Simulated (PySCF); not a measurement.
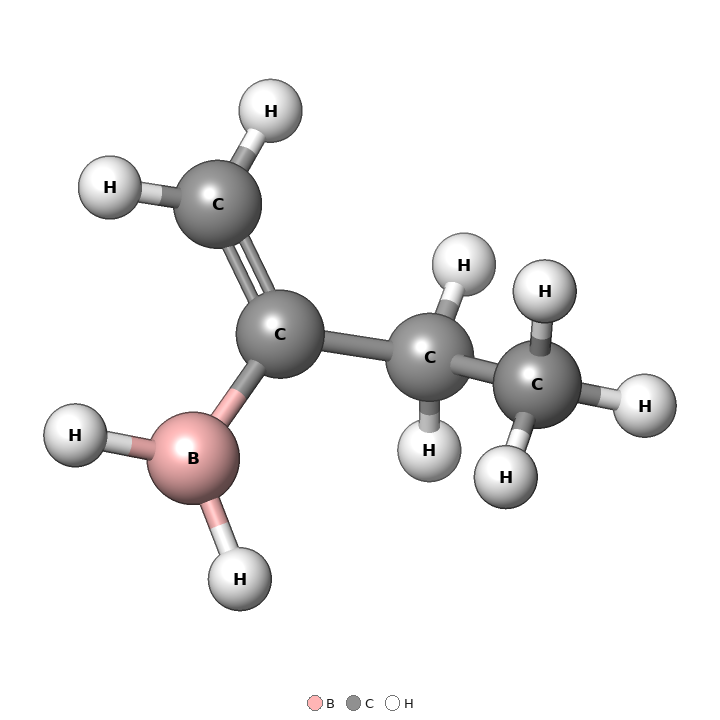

Rendered structure (ball-and-stick style).

The geometry was computed by an optimisation with PBE0-D3(BJ)/def2-SVP. No frequency run is at hand to confirm it as a minimum.

> Give the formula.

C₄H₉B, 14 atoms: 4 carbon, 9 hydrogen and 1 boron.

> Give the symmetry (Schoenflies symbol).

C1.

> How many bonds of each kind are drawn?

7 C–H, 3 C–C, 2 B–H, 1 C–B.

Timing: the PBE0-D3(BJ)/def2-SVP geometry optimisation behind this (14 atoms in its input) needed 22 s of wall time on one thread of Arm Neoverse V1, with a peak memory of 0.48 GiB. The host was shared with other jobs, which can slow a run.
